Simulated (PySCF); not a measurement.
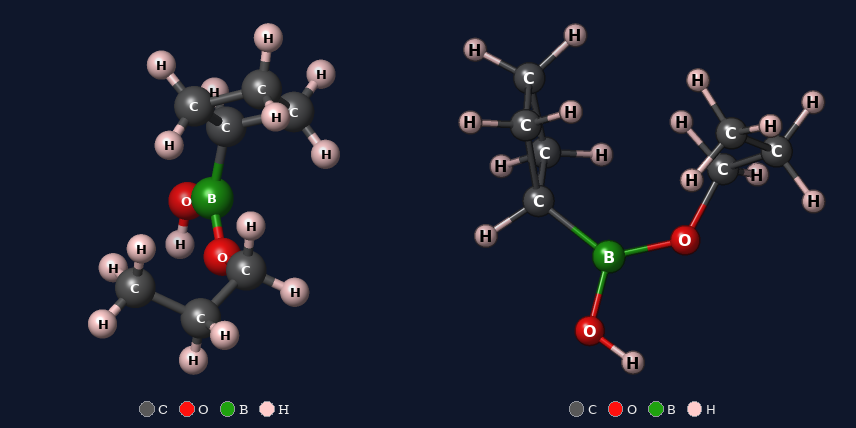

The same structure drawn twice, from different directions.

The geometry was computed by an optimisation with GFN2-xTB. No frequency run is at hand to confirm it as a minimum.

Describe the molecule.

Formula C7H15BO2. SMILES: `CCCOB(O)C1CCC1`. Independent rings (smallest set): 1 of 4 members. This geometry has C1 symmetry. Coordination, clear cases only: 3 C tetrahedral; 2 O bent; 1 B trigonal planar.

The parts below concern this one geometry. Atoms keep their numbers from picture to picture.

### Geometry

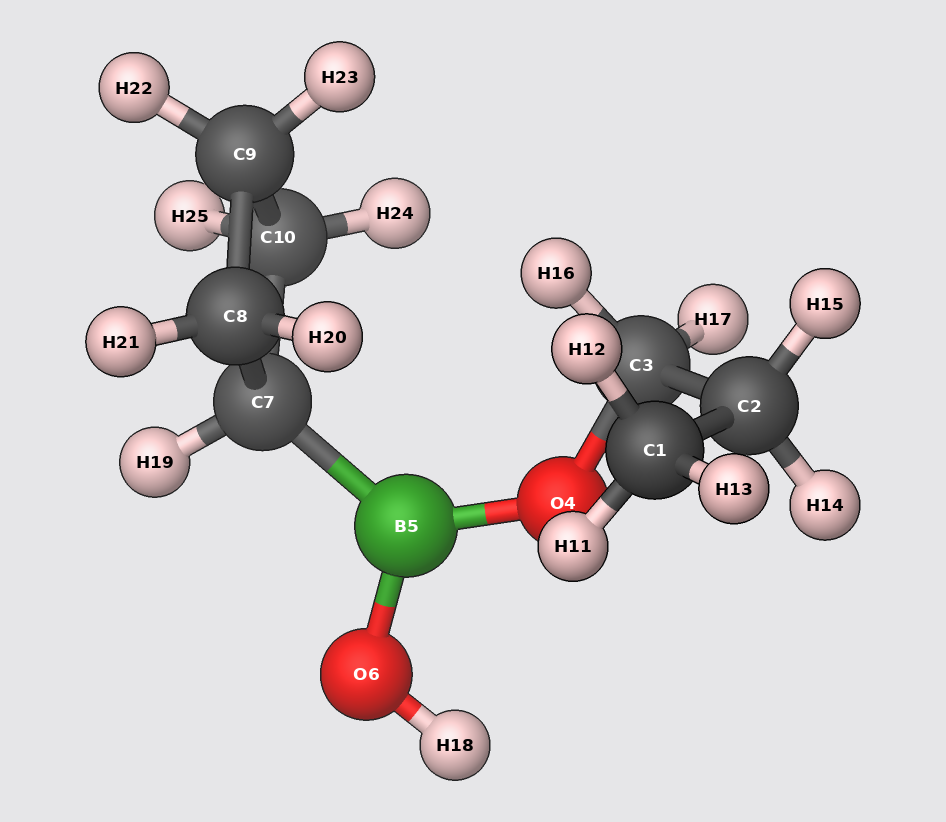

Numbered structure. No frequency run is at hand to confirm it as a minimum.

Which atoms are bonded, and how long are the bonds? Leave out bonds to hydrogen.

| bond | length (Å) | order |
| --- | --- | --- |
| C1–C2 | 1.524 | single |
| C2–C3 | 1.531 | single |
| C3–O4 | 1.408 | single |
| O4–B5 | 1.354 | single |
| B5–O6 | 1.357 | single |
| B5–C7 | 1.603 | single |
| C7–C8 | 1.550 | single |
| C7–C10 | 1.549 | single |
| C8–C9 | 1.535 | single |
| C9–C10 | 1.536 | single |

### Electronic properties

No frequency run is at hand to confirm it as a minimum. Method: PBE0/pcSseg-1, gas phase (PySCF 2.14.0).

Predict the main results.

- dipole moment: 1.83 D
- HOMO energy (Kohn–Sham orbital): −7.82 eV
- LUMO energy (Kohn–Sham orbital): 1.14 eV
- HOMO–LUMO gap: 8.96 eV

### NMR shielding

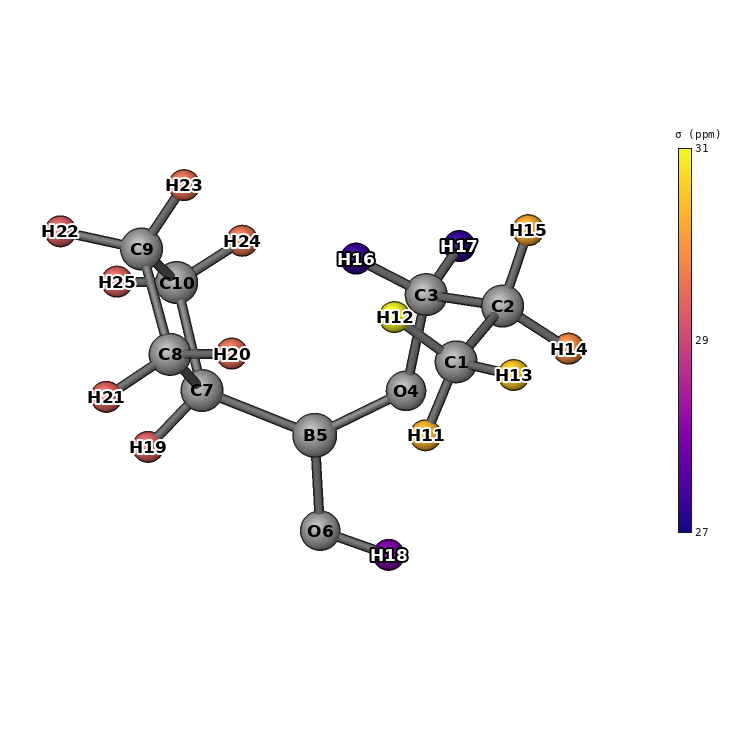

Atoms are coloured by their isotropic NMR shieldings (H only, the others grey). No frequency run is at hand to confirm it as a minimum. Level of theory: GIAO PBE0/pcSseg-1 NMR shielding, non-relativistic, gas phase (PySCF 2.14.0).

List the isotropic NMR shieldings of the H atoms.

```tsv
atom	σ (ppm)
H11	30.35
H12	30.91
H13	30.55
H14	29.92
H15	30.24
H16	27.33
H17	27.28
H18	27.99
H19	29.36
H20	29.58
H21	29.41
H22	29.37
H23	29.58
H24	29.61
H25	29.42
```

### Ring current

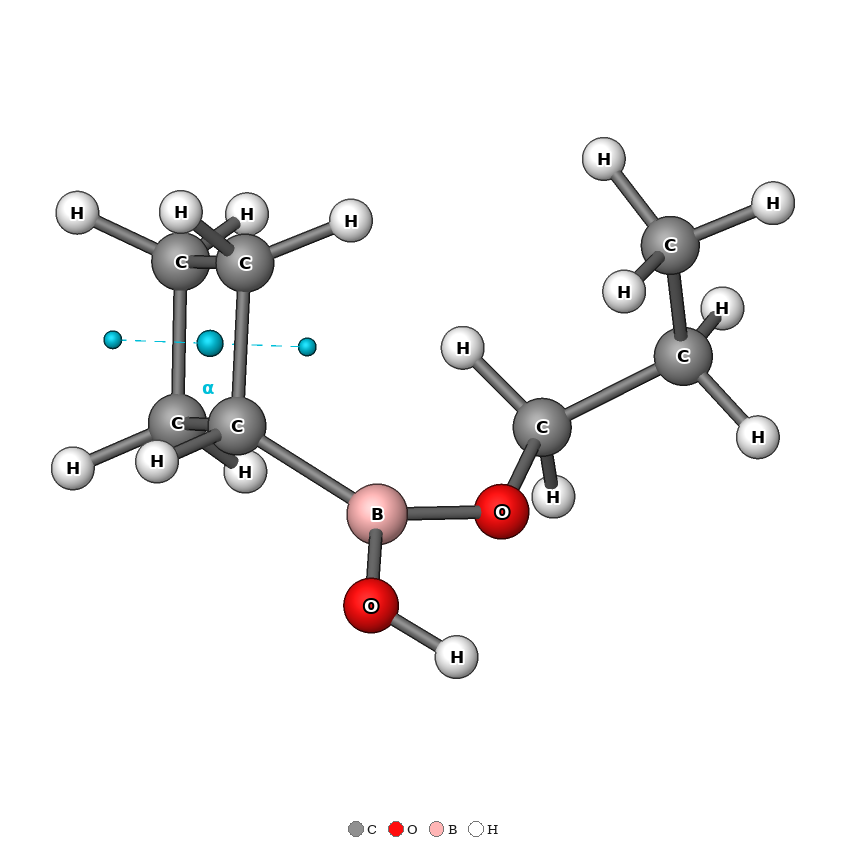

The small points mark where nucleus-independent chemical shifts (NICS) were computed: at the centre of each lettered ring and 1 Å above and below it. No frequency run is at hand to confirm it as a minimum. Level of theory: GIAO PBE0/pcSseg-1 NMR shielding, non-relativistic, gas phase (PySCF 2.14.0).

Give NICS(0), NICS(1) and the out-of-plane component NICS(1)zz for each ring (means of the two sides).

```csv
ring,members,NICS(0),NICS(1),NICS(1)zz
α,C4,3.5,1.3,3.9
```

Values in ppm.

The geometry is semi-empirical. Around B such bond lengths and angles can be off by a tenth of an ångström or more and by several degrees, and values that hang on the shape move with them.

The PBE0/pcSseg-1 NMR shielding run behind this (25 atoms in its input) took 94 s (wall time) on one thread (processor not recorded).
